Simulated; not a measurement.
# Ru/BeO/Ir: conductance for both polarities, part 7 of 7

Wanted: the change of resistance of Ru/BeO/Ir with the barrier's polarity. The lower electrode is Ru hcp(0001), the upper one Ir fcc(111); the barrier is BeO wurtzite(0001) (whole bilayers). In the first transport cell, after relaxation, the nearest pair of electrode and barrier is Ru–O at 2.14 Å, along the normal, at the lower face and Ir–Be at 2.51 Å, along the normal, at the upper one. All share a net of side 2.71 Å, which strains the lower electrode by -0.4 %, the upper one by -1.0 % and the barrier by +0.0 %, against typed lattice constants near PBE's. The first steps treat the bulk electrodes alone.

PBE DFT, plane waves, PAW files (the session's first sound run).

So far, transmission at the Fermi level (a spin, zone mean): step 5 (T(E) of the junction, polarity O face on the lower electrode, gap between the …) 6.2e-5; step 6 (conductance, polarity O face on the lower electrode, gap between the electrodes …) 5.1e-5; step 8 (transmission over a wide range of energy, polarity Be face on the lower …) 8.4e-5; step 9 (conductance on a fine mesh, polarity Be face on the lower electrode, gap …) 6.8e-5.

## Step 11: A check of the settings

This step: PBE DFT, plane waves, PAW files; ballistic transmission by layer matching between semi-infinite leads; changed: output.transmission.leads = null, output.transmission.kmesh = [14, 14].

System of this step: Ru/BeO/Ir. The cell holds 27 atoms: 11 Ru, 4 O, 4 Be and 8 Ir. Its edges and angles: a = 2.710 Å, b = 2.710 Å, c = 62.915 Å, α = 90.0°, β = 90.0°, γ = 120.0°. Regions: left electrode, 11 atoms (11 Ru); barrier, 8 atoms (4 O and 4 Be); right electrode, 8 atoms (8 Ir). Vacuum lies along c.

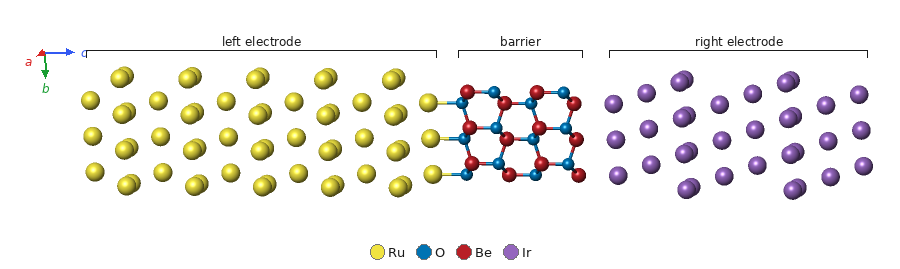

The cell of this step (ruthenium yellow, oxygen blue, beryllium red, iridium purple). 1×3×1 cells are drawn. Some periodic images of atoms are drawn too.

This run repeats an earlier one, its twin (the spectrum run, 8 atomic planes between the electrodes, O face on the lower electrode), with two settings changed (output.transmission.kmesh, output.transmission.leads; files written aside). It is meant to test whether the mesh across the current is converged and whether the program finds a usable lead, or takes the one named. Where the input is shown as a difference, that is against the step before, not the twin.

Contents of input.yaml:

```yaml
crystal:
  lattice:
    - [2.71, 0.0, 0.0]
    - [-1.355, 2.3469288443, 0.0]
    - [0.0, 0.0, 62.9146453273]
  atoms:
    - { symbol: Ru, position: [0.33333333, 0.66666667, 0.1112618527] }
    - { symbol: Ru, position: [0.0, 0.0, 0.1454865974] }
    - { symbol: Ru, position: [0.33333333, 0.66666667, 0.1797113422] }
    - { symbol: Ru, position: [0.0, 0.0, 0.2139360869] }
    - { symbol: Ru, position: [0.33333333, 0.66666667, 0.2481608317] }
    - { symbol: Ru, position: [0.0, 0.0, 0.2823855764] }
    - { symbol: Ru, position: [0.33333333, 0.66666667, 0.3166103212] }
    - { symbol: Ru, position: [0.0, 0.0, 0.3508350659] }
    - { symbol: Ru, position: [0.33333333, 0.66666667, 0.3850598107] }
    - { symbol: Ru, position: [0.0, 0.0, 0.4192845554] }
    - { symbol: Ru, position: [0.33333333, 0.66666667, 0.4520517275] }
    - { symbol: O, position: [0.33333333, 0.66666667, 0.486059437] }
    - { symbol: Be, position: [0.66666667, 0.33333333, 0.4938066884] }
    - { symbol: O, position: [0.66666667, 0.33333333, 0.5206606652] }
    - { symbol: Be, position: [0.33333333, 0.66666667, 0.5289631212] }
    - { symbol: O, position: [0.33333333, 0.66666667, 0.5556666476] }
    - { symbol: Be, position: [0.66666667, 0.33333333, 0.5639679121] }
    - { symbol: O, position: [0.66666667, 0.33333333, 0.5907355215] }
    - { symbol: Be, position: [0.33333333, 0.66666667, 0.5990344077] }
    - { symbol: Ir, position: [0.33333333, 0.66666667, 0.6389116611] }
    - { symbol: Ir, position: [0.66666667, 0.33333333, 0.6743946411] }
    - { symbol: Ir, position: [0.0, 0.0, 0.7101185588] }
    - { symbol: Ir, position: [0.33333333, 0.66666667, 0.7458424765] }
    - { symbol: Ir, position: [0.66666667, 0.33333333, 0.7815663942] }
    - { symbol: Ir, position: [0.0, 0.0, 0.8172903119] }
    - { symbol: Ir, position: [0.33333333, 0.66666667, 0.8530142296] }
    - { symbol: Ir, position: [0.66666667, 0.33333333, 0.8887381473] }
kpoints:
  mp_grid: { grid: [12, 12, 1] }
scf:
  occupations: { method: fermi_dirac, width: 0.1 }
  max_iter: 150
hamiltonian:
  xc: pbe
output:
  transmission: { kmesh: [14, 14], e_range: [-3, 3], de: 0.1 }
  dos: { projected: true, e_range: [-6, 5], de: 0.05 }
  write_potential: true
  write_density: true
  volumetric_format: npy
```

Command:

```console
> dft run input.yaml --threads 4 --pin off --max-ram 12288MiB --backend cpu --events-out ev --progress --plain --runs-dir out
```

Numbers of over 12 decimals in the logs are rounded to 6 here.

The log of the run:

```text
[...]
Crystal: 27 atoms, lattice volume = 400.148 Å³
Basis set: ecut = 420 eV, 7909 PW (Γ)
Bands: 207, of which v1, the nominal top of the filled ones, is band 172 counted from 1 (171 counted from 0)
Symmetry: 6 space group operations
[...]
k-points: 19 of 144 (time reversal used)
[...]
SCF iter   1: F=—  HF=-162798.175107 eV  |F-HF|=—  |Δ(HF+E_count)|=         —  Δρ=2.91e-2  dr2=4.58e2  ethr=1.77e-3  ⟨swp⟩=7.2  Hψ=16073  notcnv=0  defer=67
[...]
SCF iter  10: F=-162797.198014 eV  HF=-162797.198014 eV  |F-HF|=1.61e-8  |Δ(HF+E_count)|=   1.22e-8  Δρ=1.60e-6  dr2=2.70e-8  ethr=2.91e-11  ⟨swp⟩=11.1  Hψ=11755  notcnv=0
SCF 1 converged in 10 iterations: F = -162797.198014 eV  dr2 = 2.70e-8
[...]
transmission: 377 of 3768 steps passed
transmission: 754 of 3768 steps passed
[...]
transmission: 3768 of 3768 steps passed
[...]
SCF converged after 10 iterations
Free energy (F): -162797.198014 eV
[...]
Internal energy: -162796.634356 eV  (E = F + TS)
E sigma→0 (E₀):  -162796.916185 eV
Entropy (-TS):   -0.563658 eV (-20.876 meV/atom)
Fermi energy:    16.197322 eV
[...]
--- Band table (eV; the first three rows and the last of 19) ---
  k-point 0: bands = [... 168 lower, 15.0236, 15.1504, 15.1504, 15.1950, 15.1950, 15.1985, 15.4228, 15.4228, ... 31 higher]
  k-point 1: bands = [... 168 lower, 14.8956, 14.9086, 14.9605, 15.0199, 15.1141, 15.1185, 15.2216, 15.2653, ... 31 higher]
  k-point 2: bands = [... 168 lower, 14.6743, 14.7924, 14.8215, 14.9163, 14.9510, 14.9939, 15.1113, 15.1779, ... 31 higher]
  k-point 18: bands = [... 168 lower, 16.4419, 16.4616, 16.5304, 16.7386, 16.7549, 16.7920, 16.7971, 16.9907, ... 31 higher]
--- Transmission ---
  basis      : 55 plane waves across, 107 finite elements along
  points     : 24, standing for a mesh of 14 x 14
[...]
channels       : 1.377551e0 a spin
[...]
slowest decay  : 0.0969 /Å at (0.2143, 0.2143)
[...]
channels       : 1.693878e0 a spin
[...]
junction   : crystal 0 to crystal 1, 18.14 to 47.35 Å
    transmission   : 5.019692e-5 a spin
[...]
junction   : crystal 0 to crystal 0, 18.14 to 76.75 Å
    transmission   : 5.176297e-11 a spin
[...]
junction   : crystal 1 to crystal 0, 49.60 to 76.75 Å
    transmission   : 2.417091e-10 a spin
[...]
junction   : crystal 1 to crystal 1, 49.60 to 110.26 Å
    transmission   : 1.174701e-15 a spin
[...]
```

Run time: 3.2 min. Hardware: 4 threads of Arm Neoverse V1, shared host; peak memory 2.9 GiB.

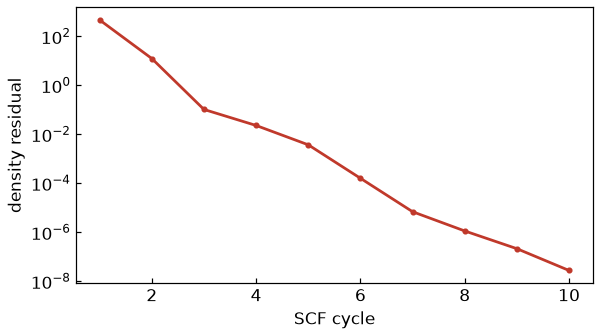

Residual by cycle in this run.

The run finished with changed settings (output.transmission.leads = null and output.transmission.kmesh = [14, 14]); it serves as a test.

The transmission at the Fermi level, both spins, is 1.0e-4 against 1.2e-4 in the twin: a change of -19 %.

The two runs compared:

| quantity | this run | sound run | difference |
| --- | --- | --- | --- |
| transmission at the Fermi level (a spin, zone mean) | 5.020e-5 | 6.222e-5 | -1.2e-5 |
| channels of the lower lead | 1.3776 | 1.4136 | -0.0360 |
| channels of the upper lead | 1.6939 | 1.4506 | 0.243 |

One result that differs is the transmission at the Fermi level (a spin, zone mean), 5.0e-5 against 6.2e-5.

## Step 12: What came out

```json
{
 "conductance, O face on the lower electrode": "6.4e10 S/m²",
 "conductance, Be face on the lower electrode": "9.3e10 S/m²"
}
```

**Reading.** The two polarities differ in conductance by a factor of 1.4, which is small. The polarity here is that of growth: the two cells are two junctions, and whether a field could switch one into the other isn't tested. The distance between the electrodes differs too: it is 11.76 against 11.92 Å. The program's largest error estimate on these conductances is 109 %, from the leads' potential steps, in the run that gave 6.4e10 S/m², so that value may be off by a large factor, and what is derived from it shares the doubt. In 1 of these 2 runs a lead's potential steps by more than 25 meV, which the program flags as too much. No spin-orbit coupling, phonons, disorder or image charges enter; the interfaces are ordered, one cell wide and lattice-matched by strain. Semilocal gaps are too small, which can bring a band edge of the barrier nearer to the Fermi level than it is.

[Logs are printed without paths, hosts, clocks, repeated set-up lines and the standing remarks that a program may print on its own settings, such as how far it seeks lower states.]

[Hosts, paths, dates, database ids (printed as entryN), source tags and the programs' standing remarks are cut or masked in the printed files.]
